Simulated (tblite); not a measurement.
Nudged elastic band of C8H10Si

- system: C8H10Si
- method: GFN2-xTB climbing-image nudged elastic band, gas phase (tblite 0.8.0)

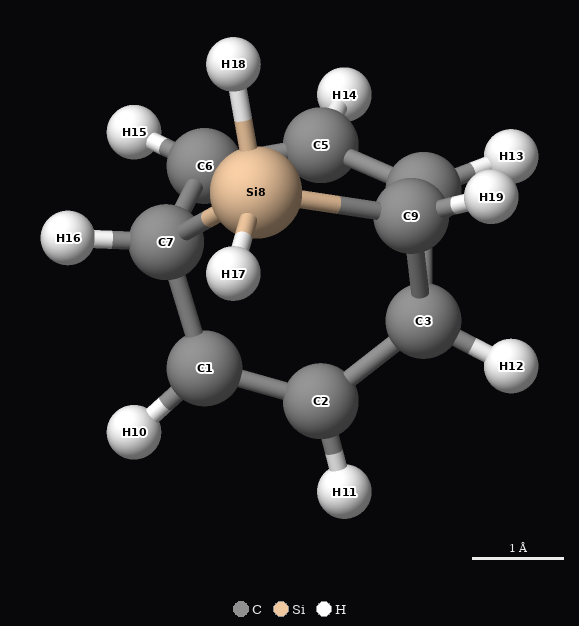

**Figure 1.** The structure as given in the input (ball-and-stick view, seen at a tilt; atoms are numbered from 1 in the order of the input). Bond lengths as drawn: C–C 1.33 to 1.53 Å, C–H 1.08 to 1.09 Å, C–Si 1.87 to 1.90 Å and H–Si 1.46 Å.

Input:
```
{"job": {"xc": "GFN2-xTB", "basis": "xTB", "kind": "neb"}, "charge": 0, "multiplicity": 1}
C      0.379240    -0.095395    -1.786941
C     -0.257129     0.933270    -1.232136
C     -0.411726     1.129673     0.212477
C     -0.794482    -0.052889     1.104635
C     -1.004781    -1.376360     0.510112
C     -0.211969    -1.922232    -0.408753
C      0.976683    -1.204527    -0.974095
Si     1.972073    -0.445129     0.460733
C      0.579530     0.563921     1.199826
H      0.422843    -0.184454    -2.863750
H     -0.729208     1.677274    -1.860205
H     -0.874663     2.073772     0.479185
H     -1.486758     0.182331     1.906006
H     -1.888668    -1.905057     0.841666
H     -0.453102    -2.892419    -0.820925
H      1.556000    -1.872509    -1.610849
H      3.053909     0.407218    -0.038143
H      2.440680    -1.480421     1.385173
H      0.753732     1.170539     2.078761
```

The first line tells a small driver script what to run in tblite; the rest is the geometry in Å.

Launched with:
```bash
OMP_NUM_THREADS=1 python <driver script> task.json out
```

The program's output:
```
image   E - E0 / eV
  0       0.0000
  1       0.0367
  2       0.1917
  3       0.4384
  4       0.2102
  5       0.0414
  6      -0.0000
```

Key numbers:

- outcome: converged
- forward barrier: 0.438 eV
- hardware: 1 CPU thread, shared host
- wall time: 1.5 s
- peak memory: 0.19 GiB

Hardware used: one thread of Arm Neoverse V1. The machine was shared with other jobs.
